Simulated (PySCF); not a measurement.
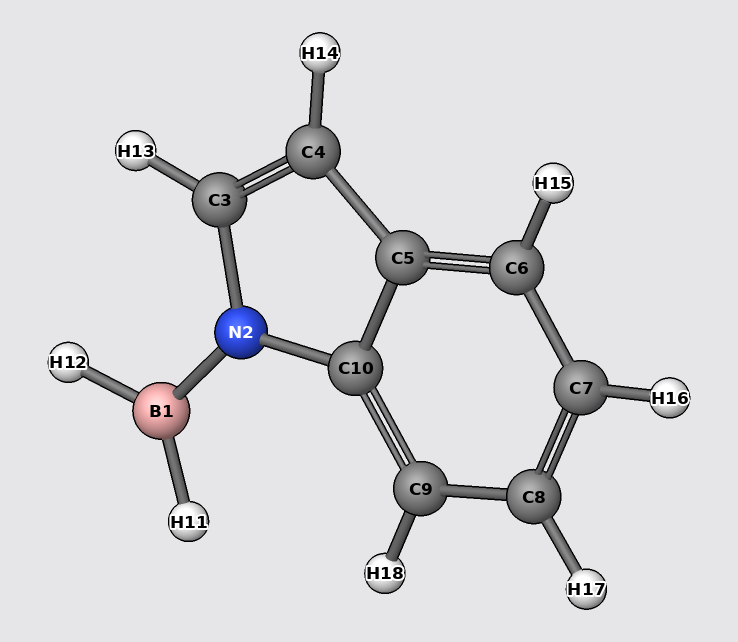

The questions are on isotropic NMR shieldings of the C atoms. Computed geometry: GFN2-xTB optimisation. No frequency run is at hand to confirm it as a minimum. Properties computed with GIAO PBE0/pcSseg-1 NMR shielding, non-relativistic, gas phase (PySCF 2.14.0).

Give the isotropic NMR shieldings of the C atoms atom by atom.

| atom | σ (ppm) |
| --- | --- |
| C3 | 45.7 |
| C4 | 67.9 |
| C5 | 48.3 |
| C6 | 61.4 |
| C7 | 57.3 |
| C8 | 58.1 |
| C9 | 68.7 |
| C10 | 41.0 |

The geometry is semi-empirical. Around B such bond lengths and angles can be off by a tenth of an ångström or more and by several degrees, and values that hang on the shape move with them.

Timing: the PBE0/pcSseg-1 NMR shielding run behind this (18 atoms in its input) took 35 s (wall time) on one thread of Arm Neoverse V2, with a peak memory of 1 GiB. The host was shared, so the time is rough.
